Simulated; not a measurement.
Input of the run:

```
crystal:
  lattice:
    - [-5.015311, 5.136088, -0.013344]
    - [-5.0197, -0.017733, 5.101869]
    - [0.005771, 5.128515, 5.089907]
  atoms:
    - { symbol: O, position: [0.8706206421, 0.8612303649, 0.4400403259] }
    - { symbol: O, position: [0.3302799262, 0.9340823435, 0.3647198187] }
    - { symbol: O, position: [0.9341040261, 0.3305117398, 0.372555498] }
    - { symbol: O, position: [0.8604805436, 0.8692689483, 0.8314311811] }
    - { symbol: O, position: [0.3612524432, 0.368347293, 0.351630841] }
    - { symbol: O, position: [0.4424713409, 0.8419696585, 0.8615817892] }
    - { symbol: O, position: [0.8414407601, 0.4426466352, 0.855211974] }
    - { symbol: O, position: [0.3693401906, 0.3616369434, 0.9207437837] }
    - { symbol: O, position: [0.6303594747, 0.6228479485, 0.1645554502] }
    - { symbol: O, position: [0.0849038088, 0.6817260269, 0.1134899313] }
    - { symbol: O, position: [0.6820581743, 0.0837438846, 0.1226234646] }
    - { symbol: O, position: [0.6237752167, 0.6317032418, 0.5819990375] }
    - { symbol: O, position: [0.1090479564, 0.1188431746, 0.0874355744] }
    - { symbol: O, position: [0.1609671481, 0.6034093483, 0.6245349627] }
    - { symbol: O, position: [0.6039849244, 0.1607073931, 0.6137329707] }
    - { symbol: O, position: [0.1171473371, 0.1074791645, 0.6862257342] }
    - { symbol: Al, position: [0.9980156531, 0.9974462748, 0.0029235782] }
    - { symbol: Hf, position: [0.4979373283, 0.000311532, 0.9995628979] }
    - { symbol: Hf, position: [0.0006119119, 0.4968439653, 0.9993585587] }
    - { symbol: Hf, position: [0.4998222582, 0.501093067, 0.0014321683] }
    - { symbol: Hf, position: [0.4979383429, 0.0001936875, 0.5045018693] }
    - { symbol: Hf, position: [0.9995366231, 0.4991226089, 0.5043915694] }
    - { symbol: Hf, position: [0.4988235694, 0.4982348453, 0.5024296854] }
    - { symbol: Ta, position: [0.9958938397, 0.9963054796, 0.5062137421] }
basis:
  ecutwfc: 420
kpoints:
  mp_grid: { grid: [4, 4, 4] }
hamiltonian:
  xc: pbe
scf:
  occupations: { method: gaussian, width: 0.02 }
  n_extra_bands: 12
output:
  forces: true
  stress: true
  eigenvalues: true
  populations: true
  dos:
    method: { smearing: { sigma: 0.1, scheme: gaussian } }
    projected: true
    de: 0.02
  write_density: true
  write_potential: true
  elf: true
  volumetric_format: npy
```

Command:
```bash
dft run input.yaml --threads 4 --pin off --max-ram 9216MiB --backend cpu --events-out ev --progress --plain --runs-dir out
```

What will the density of states look like?

There is a gap; over the k points computed it is 3.14 eV. By projected weight, the top eV of the valence band is O almost alone; the bottom eV of the conduction band is Ta (75 %) and O (15 %). The upper group of valence states starts about 6.0 eV under the valence-band top (which lies at −1.6 eV on this axis), with a gap beneath it; it holds about 96 electrons a cell.

The structure was built from a prototype or by substitution, so it need not be a known phase. Spin-orbit coupling is left out, which matters for Ta and Hf.

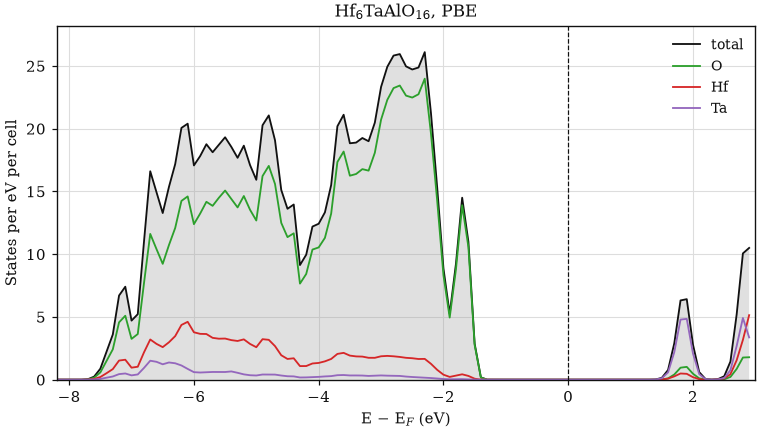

Density of states. Energies are counted from the Fermi level. The partial curves are projected on Löwdin-orthogonalised atomic shells.

The PBE single point behind this (24 atoms in its input) took 34 s (wall time) on 4 threads of Intel Xeon 6975P-C (Granite Rapids), with a peak memory of 1.7 GiB. The host was shared, and the program was a development build.
